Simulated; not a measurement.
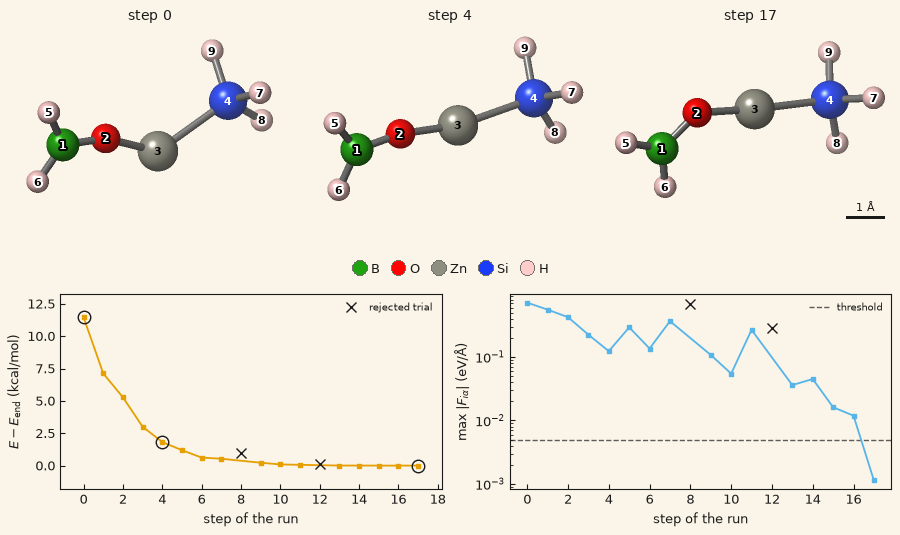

Frames of a relaxation of ZnBSiH5O, marked on the history of the run. A ball-and-stick model, seen at a tilt.

The start comes from GFN2-xTB.

Method: RKS PBE0-D4/def2-TZVP. Set-up: force threshold 0.005 eV/Å; at most 150 steps.

Question: Describe the path.

Answer: The largest move after the best rigid fit is that of Zn3, 1.31 Å. By element the largest moves are Zn 1.31 Å, H 1.00 Å, O 0.90 Å, B 0.11 Å, Si 0.06 Å. Some distances before and after: B1–O2 1.310 → 1.334 Å, Si4–H7 1.469 → 1.488 Å, B1–H5 1.190 → 1.207 Å, Zn3–Si4 2.350 → 2.341 Å. Among the angles between lasting bonds that change: O2–Zn3–Si4 129.4° → 176.7°, B1–O2–Zn3 159.6° → 130.7°, Zn3–Si4–H8 115.8° → 110.5°. The energy falls by 11.4 kcal/mol in 15 accepted moves (17 points after the start). The largest force component goes from 0.72 to 0.0011 eV/Å. The line search rejected the trial steps at points 8, 12 of the run, counted from 0. The run took 72 s on 4 threads of AMD EPYC 7R13, on a shared host. From step 0 to 4: Zn3 moves most (0.78 Å), energy −9.62 kcal/mol. From step 4 to 17: H6 moves most (0.82 Å), energy −1.82 kcal/mol.

```json
{"step": "0", "E − E(0), kcal/mol": "0.00", "largest force component, eV/Å": "0.7181", "note": ""}
{"step": "1", "E − E(0), kcal/mol": "-4.32", "largest force component, eV/Å": "0.5572", "note": ""}
{"step": "2", "E − E(0), kcal/mol": "-6.17", "largest force component, eV/Å": "0.4236", "note": ""}
{"step": "3", "E − E(0), kcal/mol": "-8.44", "largest force component, eV/Å": "0.2243", "note": ""}
{"step": "4", "E − E(0), kcal/mol": "-9.62", "largest force component, eV/Å": "0.1237", "note": ""}
{"step": "5", "E − E(0), kcal/mol": "-10.25", "largest force component, eV/Å": "0.2933", "note": ""}
{"step": "6", "E − E(0), kcal/mol": "-10.82", "largest force component, eV/Å": "0.1360", "note": ""}
{"step": "7", "E − E(0), kcal/mol": "-10.91", "largest force component, eV/Å": "0.3667", "note": ""}
{"step": "8", "E − E(0), kcal/mol": "-10.45", "largest force component, eV/Å": "0.6793", "note": "rejected"}
{"step": "9", "E − E(0), kcal/mol": "-11.22", "largest force component, eV/Å": "0.1077", "note": ""}
{"step": "10", "E − E(0), kcal/mol": "-11.35", "largest force component, eV/Å": "0.0546", "note": ""}
{"step": "11", "E − E(0), kcal/mol": "-11.38", "largest force component, eV/Å": "0.2677", "note": ""}
{"step": "12", "E − E(0), kcal/mol": "-11.35", "largest force component, eV/Å": "0.2812", "note": "rejected"}
{"step": "13", "E − E(0), kcal/mol": "-11.44", "largest force component, eV/Å": "0.0361", "note": ""}
{"step": "14", "E − E(0), kcal/mol": "-11.44", "largest force component, eV/Å": "0.0450", "note": ""}
{"step": "15", "E − E(0), kcal/mol": "-11.44", "largest force component, eV/Å": "0.0162", "note": ""}
{"step": "16", "E − E(0), kcal/mol": "-11.44", "largest force component, eV/Å": "0.0119", "note": ""}
{"step": "17", "E − E(0), kcal/mol": "-11.44", "largest force component, eV/Å": "0.0011", "note": ""}
```
